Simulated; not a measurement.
# Si7H4C7 (hydrogen-terminated (110) film, 7 layers): band gap by G0W0 on LDA

Wanted: the fundamental gap of Si7H4C7 (hydrogen-terminated (110) film, 7 layers) with a many-body correction, and what it costs.

Method: LDA, then G0W0 on it, plane waves, PAW.

## Step 1: The structure

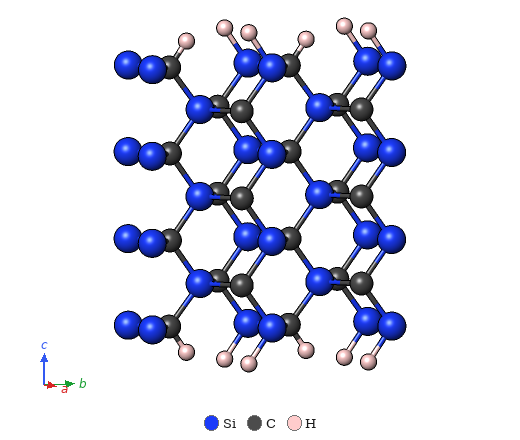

The starting structure, seen from the side, with the c axis up (silicon blue, carbon dark grey, hydrogen pink). 1×2×1 cells are drawn. Some periodic images of atoms are drawn too.

The cell holds 18 atoms: 7 Si, 7 C and 4 H. Cell: a = 3.083 Å, b = 4.360 Å, c = 46.400 Å, α = 90.0°, β = 90.0°, γ = 90.0°. It derives from SiC. Vacuum lies along c.

The structure was relaxed with LDA (ions only). The runs that relaxed it are not among those shown. The Coulomb interaction is cut off across the vacuum.

## Step 2: Bands along the symmetry lines

The cheap functional maps the bands first; the places of the edges decide which points the dearer methods must see.

This step: DFT, LDA, plane waves, PAW; PAW set soft_1.

Contents of input.yaml:

```yaml
crystal:
  lattice:
    - [3.082985566, 0.0, 0.0]
    - [0.0, 4.36, 0.0]
    - [0.0, 0.0, 46.4]
  atoms:
    - { symbol: Si, position: [1.0, 0.0035293473, 0.4016300998] }
    - { symbol: C, position: [1.0, 0.7496128817, 0.4341628945] }
    - { symbol: Si, position: [0.5, 0.5020088762, 0.4342194752] }
    - { symbol: C, position: [0.5, 0.2437109954, 0.4020203455] }
    - { symbol: Si, position: [0.0, 0.0013124011, 0.4670860702] }
    - { symbol: C, position: [1.0, 0.7500133688, 0.5] }
    - { symbol: Si, position: [0.5, 0.50094955, 0.5] }
    - { symbol: C, position: [0.5, 0.2501481769, 0.4670861775] }
    - { symbol: Si, position: [1.0, 0.0013124011, 0.5329139298] }
    - { symbol: C, position: [1.0, 0.7496128817, 0.5658371055] }
    - { symbol: Si, position: [0.5, 0.5020088762, 0.5657805248] }
    - { symbol: C, position: [0.5, 0.2501481769, 0.5329138225] }
    - { symbol: Si, position: [1.0, 0.0035293473, 0.5983699002] }
    - { symbol: C, position: [0.5, 0.2437109954, 0.5979796545] }
    - { symbol: H, position: [1.0, 0.8082148057, 0.3748208062] }
    - { symbol: H, position: [0.5, 0.3880131414, 0.3823606718] }
    - { symbol: H, position: [1.0, 0.8082148057, 0.6251791938] }
    - { symbol: H, position: [0.5, 0.3880131414, 0.6176393282] }
  periodic: [true, true, false]
kpoints:
  mp_grid: { grid: [6, 4, 1] }
  band_path:
    path: [[0, 0, 0], [0.5, 0, 0], [0.5, 0.5, 0], [0, 0.5, 0], [0, 0, 0]]
    npoints: 10
hamiltonian:
  xc: lda
  pseudopotentials: { kind: paw, paw: { folder: soft_1 }, xc_functional: pbe }
scf:
  occupations: { method: fermi_dirac, width: 0.02 }
  n_extra_bands: 10
output:
  eigenvalues: true
  write_density: true
  write_potential: true
  elf: true
  volumetric_format: npy
```

The run is started by

```sh
> dft run input.yaml --threads 3 --pin off --max-ram 92160MiB --backend cuda --events-out ev --progress --plain --runs-dir out --devices 1 --max-vram 13GiB
```

Numbers of over 12 decimals in the logs are rounded to 6 here.

Output:

```text
scf.n_extra_bands = 10 over 30 filled bands (N_el = 60.0): the run solves 40 bands
GPUs: using 1 of 1 available (devices: 1).
Engine: dft, x86_64-unknown-linux-gnu
Pseudopotentials: kind: paw
Pseudopotential: Si, paw, valence charge 4, recommended cutoff 420 eV (normal), soft_1/Si.paw
Pseudopotential: C, paw, valence charge 4, recommended cutoff 420 eV (normal), soft_1/C.paw
Pseudopotential: H, paw, valence charge 1, recommended cutoff 420 eV (normal), soft_1/H.paw
Functional definition: SPW92
  exchange = slater_x
  correlation = pw_c
device memory: the entry about to start is reckoned to put 6.1 GiB on a device that reports 47.2 GiB free (of which the cap on the GPU budget leaves the run 13.0 GiB)
GPU FFT provider: cuFFT
GPU libraries: cuBLAS 13.8.2, cuFFT 12.4.0, cuSOLVER 12.3.4
Crystal: 18 atoms, lattice volume = 623.700 Å³
Basis set: ecut = 420 eV, 12151 PW (Γ)
Bands: 40, of which v1, the nominal top of the filled ones, is band 30 counted from 1 (29 counted from 0)
Symmetry: 4 space group operations
Space group: Pmm2 (ITA 25), of the structure as read, at distance tolerance 8.5e-5 Å
k-points: 12 of 24 (time reversal used)
Non-local potential: Si, projectors of the file, l = 0: 2, l = 1: 2, l = 2: 1
Non-local potential: C, projectors of the file, l = 0: 2, l = 1: 2, l = 2: 1
Non-local potential: H, projectors of the file, l = 0: 2, l = 1: 1
PAW form: soft (Blöchl's): semilocal exchange-correlation on the pseudo side does not see the compensation charge
PAW frozen core: Si, regenerated for the run's functional, and the local potential with it (the file was generated under x = pbe(κ = 0.804, μ = 0.219515), c = pbe(β = 0.066725))
PAW frozen core: C, regenerated for the run's functional, and the local potential with it (the file was generated under x = pbe(κ = 0.804, μ = 0.219515), c = pbe(β = 0.066725))
PAW one-centre angular grid: Si, 110 points (default); XC on 64 Gauss nodes
PAW one-centre angular grid: C, 110 points (default); XC on 64 Gauss nodes
PAW one-centre angular grid: H, 110 points (default); XC on 64 Gauss nodes
Initial density: superposition of atomic densities (neutral atoms: chi_scale 0, normalization atom)
Initial wavefunctions: pseudopotential atomic-orbital guess
GPU buffer pool allocated for 230400 grid points (all kernels)
GPU transforms: local potential and band sums: pruned to the plane-wave sphere, on 24×30×320
Functional: x = slater, c = lda
SCF iter   1: F=—  HF=-6042.611747 eV  |F-HF|=—  |Δ(HF+E_count)|=         —  Δρ=7.67e-2  dr2=4.59e1  ethr=3.10e-3  ⟨swp⟩=14.6  Hψ=4278  notcnv=0  defer=1
preconditioner: auto → Resta (q_TF=auto, 1.847 Å⁻¹)  ε∞=1.9  [insulator: Δε(μ)=3.739 eV  Ē_g=12.191 eV  σ=0.020 eV  W_gap=1.00  n_scr=60 (ndim 8)  ℏωp=11.5 eV  f_vac=0.687  D(μ)=0.00/eV (n_scr^D=0)  ε∞_Penn≈1.9  vacuum switching on, ρ_ref=1.1e-2 e/Å³]
SCF iter   2: F=—  HF=-6028.291227 eV  |F-HF|=—  |Δ(HF+E_count)|=    1.43e1  Δρ=2.35e-2  dr2=2.08e0  ethr=3.10e-3  ⟨swp⟩=7.5  Hψ=1918  notcnv=0  defer=43
SCF iter   3: F=—  HF=-6027.736588 eV  |F-HF|=—  |Δ(HF+E_count)|=   5.55e-1  Δρ=1.04e-2  dr2=4.71e-1  ethr=3.10e-3  ⟨swp⟩=4.8  Hψ=943  notcnv=0  defer=40
SCF iter   4: F=—  HF=-6027.636529 eV  |F-HF|=—  |Δ(HF+E_count)|=   1.00e-1  Δρ=1.75e-3  dr2=1.59e-1  ethr=7.84e-4  ⟨swp⟩=7.0  Hψ=1213  notcnv=0  defer=57
SCF iter   5: F=—  HF=-6027.605151 eV  |F-HF|=—  |Δ(HF+E_count)|=   3.14e-2  Δρ=6.52e-4  dr2=1.72e-3  ethr=2.66e-4  ⟨swp⟩=6.3  Hψ=1079  notcnv=0  defer=51
SCF iter   6: F=—  HF=-6027.606362 eV  |F-HF|=—  |Δ(HF+E_count)|=   1.21e-3  Δρ=2.86e-4  dr2=6.57e-4  ethr=2.86e-6  ⟨swp⟩=5.0  Hψ=1364  notcnv=0  defer=45
SCF iter   7: F=—  HF=-6027.606290 eV  |F-HF|=—  |Δ(HF+E_count)|=   7.24e-5  Δρ=6.80e-5  dr2=4.56e-5  ethr=1.10e-6  ⟨swp⟩=2.7  Hψ=834  notcnv=0  defer=43
SCF iter   8: F=—  HF=-6027.606244 eV  |F-HF|=—  |Δ(HF+E_count)|=   4.59e-5  Δρ=2.01e-5  dr2=3.10e-6  ethr=7.60e-8  ⟨swp⟩=3.2  Hψ=1033  notcnv=0  defer=43
SCF iter   9: F=—  HF=-6027.606244 eV  |F-HF|=—  |Δ(HF+E_count)|=   2.37e-7  Δρ=8.18e-6  dr2=3.96e-7  ethr=5.16e-9  ⟨swp⟩=3.4  Hψ=1053  notcnv=0  defer=43
SCF iter  10: F=-6027.606244 eV  HF=-6027.606244 eV  |F-HF|=3.59e-9  |Δ(HF+E_count)|=   3.08e-8  Δρ=1.33e-6  dr2=1.28e-8  ethr=1.67e-10  ⟨swp⟩=37.8  Hψ=3954  notcnv=0
SCF 1 converged in 10 iterations: F = -6027.606244 eV  dr2 = 1.28e-8
  greatest PAW one-centre occupation: 0.644 electrons in one spin orbital (limit 2), on the C atom at site 13 (counted from 0), in its partial waves of l = 0
device memory: the entry about to start is reckoned to put 4.5 GiB on a device that reports 54.9 GiB free (of which the cap on the GPU budget leaves the run 13.0 GiB)
NSCF: frozen V_eff on 41 k-points
WARN: The output density's exchange-correlation potential varies sharply where the density is thin. Do not read a vacuum level from v_tot or v_xc, or from such a field of the output density. On a cell that repeats whose density bears no net charge and no dipole along the vacuum's axis use v_es (v_loc + v_h of the components); under efield.dipole_correction with no amplitude use v_es + v_field, which holds any externa [...]
SCF converged after 10 iterations
Free energy (F): -6027.606244 eV
Harris-Foulkes:  -6027.606244 eV  (|F-HF|=3.59e-9)
Internal energy: -6027.606244 eV  (E = F + TS)
E sigma→0 (E₀):  -6027.606244 eV
Fermi energy:    -4.420590 eV
--- Per-component energies (eV) ---
  E_band       = -663.545455
  E_kinetic    = 986.781335
  E_local      = -189256.304800  (includes V_loc(G=0)·N_el)
  E_nonlocal   = 334.324513
  E_hartree    = 94077.267729
  E_xc         = -767.630819
  E_vxc        = -804.557669  (∫ρ·V_xc dr)
  E_paw        = -4045.811430  (= ΣΔE_a)
  E_vpaw       = -78.302667  (= ΣTr[D̂ρ^β])
  E_aug_tail   = -0.003607  (compensation charges beyond the density's cutoff)
  E_ewald      = 92642.740693
  E_core_change = 1.030143  (= ΣΔE_core)
  E_smearing   = -0.000000  (= −TS)
  E_closure    = 0.000000  (closes the sum)
  Σ components = -6027.606244   (vs F -6027.606244, Δ=0.00e0)
--- Band table (eV; the first three rows and the last of 12) ---
  k-point 0: bands = [... 26 lower, -5.6229, -5.5929, -5.4485, -5.3043, -3.4244, -2.3828, -1.4434 (-1.4434°), -0.9925 (-0.9925°), ... 6 higher]
  k-point 1: bands = [... 26 lower, -5.9444, -5.9072, -5.8972, -5.8181, -2.7585, -1.7991, -0.9884 (-0.9884°), -0.6312 (-0.6313°), ... 6 higher]
  k-point 2: bands = [... 26 lower, -6.4879, -6.4664, -6.3450, -6.3172, -1.1037, -0.8627, -0.6433, -0.2320, ... 6 higher]
  k-point 11: bands = [... 26 lower, -6.8372, -6.6204, -6.6068, -6.5708, -0.3779, -0.3372, -0.2010, 0.1246, ... 6 higher]
  ° read free of the cell's end (the report's vacuum.weakly_bound_levels)
  °? not known for the slab's own: over its row's bound_up_to_ev there, or no deeper under its free states than its continued_xc_part_ev in size
```

The job ended after 18 s (1 × NVIDIA H100 80GB HBM3 (shared by 6 runs) with 3 threads of AMD EPYC 7R13 (Zen 3), shared host; peak memory 1.1 GiB).

This step gave:

```
filled bands                    : 30
gap                             : 1.767 eV
valence top at                  : Γ
conduction bottom at            : X
least direct gap                : 1.880 eV
cell height                     : 46.4 Å
thickness between outer atoms   : 11.62 Å
ionisation potential (top face) : 5.304 eV
electron affinity (top face)    : 3.537 eV
```

The gap is indirect, with the least direct gap 0.11 eV higher.

The electronic bands at the labelled points (eV, zero at the top of the highest nominally filled band):

| point | band 27 | band 28 | band 29 | band 30 | band 31 | band 32 | band 33 | band 34 |
| --- | --- | --- | --- | --- | --- | --- | --- | --- |
| Γ | -0.32 | -0.29 | -0.14 | 0.00 | 1.88 | 2.92 | 3.86 | 4.31 |
| X | -2.76 | -2.48 | -1.60 | -1.49 | 1.77 | 2.06 | 2.92 | 3.64 |
| S | -1.53 | -1.32 | -1.30 | -1.27 | 4.93 | 4.97 | 5.10 | 5.43 |
| Y | -1.18 | -1.16 | -1.04 | -1.01 | 4.20 | 4.44 | 4.66 | 5.07 |
| Γ | -0.32 | -0.29 | -0.14 | 0.00 | 1.88 | 2.92 | 3.86 | 4.31 |

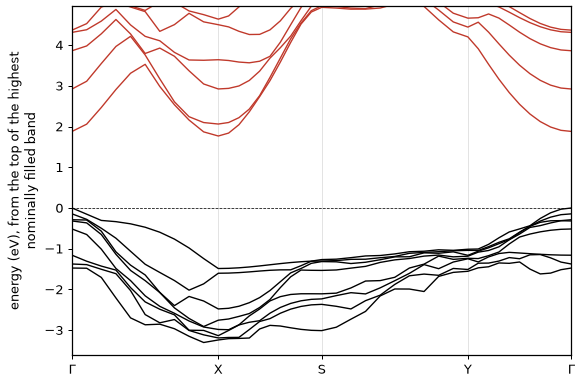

Electronic bands along the path; lines of filled and empty bands in two colours.

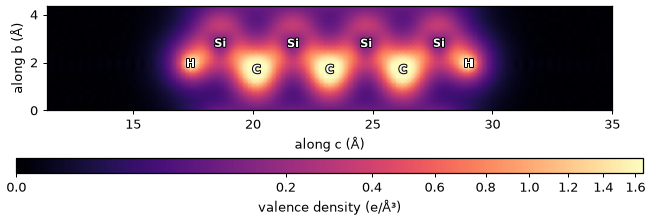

Valence density in the cb plane at fractional x = 0.000, with atoms of Si and C and H within 0.2 Å of it. It is the smooth field of the valence electrons, not physical close to the nuclei. The map starts off the cell's origin, so that atoms lie inside it. The colour scale is stretched toward low values. The far vacuum is left out of the map.

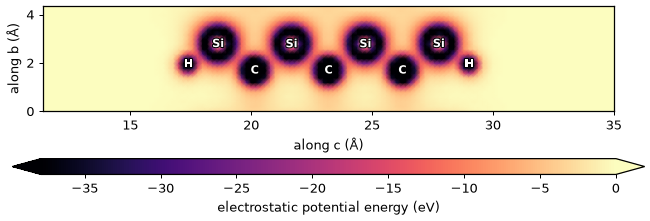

Electrostatic potential energy in the cb plane at fractional x = 0.000, with atoms of Si and C and H within 0.2 Å of it. With pseudopotentials it is smooth inside the atoms' cores, unlike the true potential. The map starts off the cell's origin, so that atoms lie inside it. The far vacuum is left out of the map.

(Part 1 of 2 ends here.)

[Paths, hosts, dates, memory and timing lines, banners, echoed tables and standing remarks are left out of the program output.]

[Logs are printed without paths, hosts, clocks, repeated set-up lines and the standing remarks that a program may print on its own settings, such as how far it seeks lower states.]

[Runs of the session that timed out or met a known fault of the program may be left out.]

[Cells called generated may have been cut or substituted from an entry of the Crystallography Open Database or the Materials Project.]

[Hosts, paths, dates, database ids (printed as entryN), source tags and the programs' standing remarks are cut or masked in the printed files.]
